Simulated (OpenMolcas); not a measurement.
# MP2/ANO-S-VDZP run of CH3BN2 (SMILES BN=C=N)

What is the energy change on altering one bond length of CH3BN2 at MP2/ANO-S-VDZP? 

The calculation is run with OpenMolcas 26.06.

6 further runs of the same task are left out: 6 set aside as unsound or not needed.

## 1. The molecule

The species is CH3BN2 (7 atoms), meant as a singlet with charge 0. SMILES: `BN=C=N`. Geometry: relaxed at GFN2-xTB.

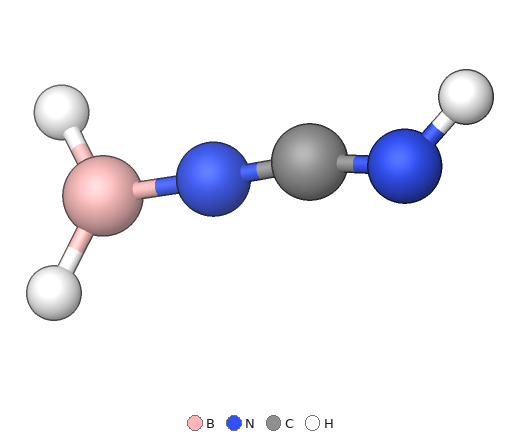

The structure, seen from a chosen angle (boron pink, nitrogen blue, carbon grey, hydrogen white).

## 2. Energy and forces at MP2/ANO-S-VDZP

coord.xyz reads:

```xyz
7

B     -0.864510     1.318630     0.089720
N     -0.146910     0.151500     0.030050
C      0.500540    -0.850270    -0.035040
N      0.957170    -1.967820    -0.004700
H     -0.361120     2.308300    -0.287440
H     -1.955630     1.285070     0.515400
H      1.870470    -2.245420    -0.307990
```

test.input reads:

```
* CH3BN2 MP2

&GATEWAY
 Coord
 coord.xyz
 Basis
 ANO-S-VDZP
 Group
 NoSym

&SEWARD

&SCF
 PrOrbitals
 1 1

&MBPT2
 Frozen
 4
 Grdt

&ALASKA
```

Run with:

```bash
$ export MOLCAS_MEM=1860
$ pymolcas test.input > test.log
```

The program printed:

```text
--- Start Module: gateway ---
[...]
--- Stop Module: gateway /rc=_RC_ALL_IS_WELL_ ---
[...]
      Basis functions           71
[...]
       Convergence after  13 Iterations
[...]
::    Total SCF energy                               -173.2165415049
[...]
      Total spin, S                                     0.0000000000
[...]
      Total electronic charge=   28.000000
      Total            charge=   -0.000000
[...]
--- Start Module: mbpt2 ---
[...]
WARNING!
Default frozen orbitals as non valence orbitals is overwritten by user input.
Default values:   4
[...]
       Reference weight ( Cref**2 )         =        0.84157
::    Total MBPT2 energy                             -173.7289852655
[...]
      Dipole Moment (debye):
      Origin of the operator (angstrom)=    0.1367   -0.3657    0.0156
                   X=  1.5211E+00               Y= -1.3411E-01               Z= -5.6597E-01           Total=  1.6285E+00
      Quadrupole Moment (debye*angstrom):
[...]
      Total MBPT2 calculations                           2.27      2.90
--- Stop Module: mbpt2 /rc=_RC_ALL_IS_WELL_ ---
[...]
--- Start Module: alaska ---
[...]
 *              Molecular gradients               *
 **************************************************
  Irreducible representation: a
 ------------------------------------------------------------------------------------------
                              X                       Y                       Z
 ------------------------------------------------------------------------------------------
  B1                1.23058335376625E-02   -2.40381158030978E-02   -2.54617431958593E-04
  N2                8.80008456682368E-03   -1.48735783677552E-02   -7.08956839831687E-04
  C3               -3.22286216780610E-03   -9.04151989133650E-03    2.92732920565553E-03
  N4               -8.49211590824606E-03    5.90506654944463E-02   -7.63137047803641E-03
  H5               -6.53230255088655E-03   -1.28847052606345E-02    4.90553395710069E-03
  H6                1.44001617290024E-02    9.84467836973951E-04   -5.74929866145424E-03
  H7               -1.72587992065174E-02    8.02785991380839E-04    6.51138024852638E-03
 ------------------------------------------------------------------------------------------
--- Stop Module: alaska /rc=_RC_ALL_IS_WELL_ ---
[...]
```

Wall time 18 s (1 thread of Arm Neoverse V1, shared host); peak memory 0.42 GiB.

## 3. The distorted shape, same level

coord.xyz reads:

```xyz
7

B     -1.043892     1.610384     0.104636
N     -0.146910     0.151500     0.030050
C      0.500540    -0.850270    -0.035040
N      0.957170    -1.967820    -0.004700
H     -0.540502     2.600054    -0.272524
H     -2.135012     1.576824     0.530316
H      1.870470    -2.245420    -0.307990
```

test.inp reads:

```
* CH3BN2 MP2
>>> EXPORT MOLCAS_PRINT=2

&gateway
  coord=coord.xyz
  basis=ANO-S-VDZP
  group=NoSym

&seward

&scf
  prorbitals=1 1

&mbpt2
  frozen=4
  grdt

&alaska
```

Run with:

```bash
$ export MOLCAS_MEM=1860
$ pymolcas test.inp > test.log
```

The program printed:

```text
--- Start Module: gateway ---
[...]
--- Stop Module: gateway /rc=_RC_ALL_IS_WELL_ ---
[...]
      Basis functions           71
[...]
       Convergence after  13 Iterations
[...]
::    Total SCF energy                               -173.1776899362
[...]
      Total spin, S                                     0.0000000000
[...]
      Total electronic charge=   28.000000
      Total            charge=   -0.000000
[...]
--- Start Module: mbpt2 ---
[...]
WARNING!
Default frozen orbitals as non valence orbitals is overwritten by user input.
Default values:   4
[...]
       Reference weight ( Cref**2 )         =        0.83692
::    Total MBPT2 energy                             -173.6932417427
[...]
      Dipole Moment (debye):
      Origin of the operator (angstrom)=    0.0934   -0.2954    0.0192
                   X=  3.0103E-01               Y=  1.8876E+00               Z= -4.7093E-01           Total=  1.9686E+00
      Quadrupole Moment (debye*angstrom):
[...]
      Total MBPT2 calculations                           2.28      2.85
--- Stop Module: mbpt2 /rc=_RC_ALL_IS_WELL_ ---
[...]
--- Start Module: alaska ---
[...]
 *              Molecular gradients               *
 **************************************************
  Irreducible representation: a
 ------------------------------------------------------------------------------------------
                              X                       Y                       Z
 ------------------------------------------------------------------------------------------
  B1               -5.21203874109974E-02    8.15645007451327E-02    4.97028954933715E-03
  N2                8.23526086860449E-02   -1.36764093983856E-01   -6.43954663517099E-03
  C3                4.14127452719759E-03   -2.26744714027949E-02    2.64324982485120E-03
  N4               -1.46731915038418E-02    7.10873365986693E-02   -7.49855237099406E-03
  H5               -1.23944681052646E-02   -3.79410642783551E-03    5.46541493414410E-03
  H6                8.99227636268218E-03    1.02454352263880E-02   -5.38134704205206E-03
  H7               -1.62981125558441E-02    3.35399244374202E-04    6.24049173989505E-03
 ------------------------------------------------------------------------------------------
--- Stop Module: alaska /rc=_RC_ALL_IS_WELL_ ---
[...]
```

Run time: 17 s. Hardware: 1 thread of Arm Neoverse V1, shared host; peak memory 0.42 GiB.

## 4. Summary of results

Level: MP2/ANO-S-VDZP, 4 core orbitals frozen.

```
                                                         quantity          value
                                        first shape: total energy  -173.72899 Eh
                  first shape: dipole moment (mean-field density)         1.61 D
                 first shape: HOMO energy (Hartree–Fock orbitals)      -11.01 eV
                 first shape: LUMO energy (Hartree–Fock orbitals)        1.62 eV
               first shape: HOMO–LUMO gap (Hartree–Fock orbitals)       12.63 eV
         first shape: correlation energy (4 core orbitals frozen)     -512.4 mEh
                            first shape: largest force on an atom     3.093 eV/Å
                                    distorted shape: total energy  -173.69324 Eh
              distorted shape: dipole moment (mean-field density)         2.55 D
             distorted shape: HOMO energy (Hartree–Fock orbitals)      -10.24 eV
             distorted shape: LUMO energy (Hartree–Fock orbitals)        0.91 eV
           distorted shape: HOMO–LUMO gap (Hartree–Fock orbitals)       11.16 eV
     distorted shape: correlation energy (4 core orbitals frozen)     -515.6 mEh
                        distorted shape: largest force on an atom     8.216 eV/Å
energy change with the B1–N2 bond stretched from 1.371 to 1.714 Å       0.973 eV
```

In words: With the B1–N2 bond stretched from 1.371 to 1.714 Å the energy rises by 0.97 eV (22.4 kcal/mol). The first shape isn't relaxed at this level, so the change isn't measured from a minimum. The largest force (first shape) is 3.09 eV/Å: the shape isn't a stationary point for this species at this level. Mulliken charges (distorted shape) of the mean-field density run from -0.40 on N2 to +0.37 on C3; they depend strongly on the basis.
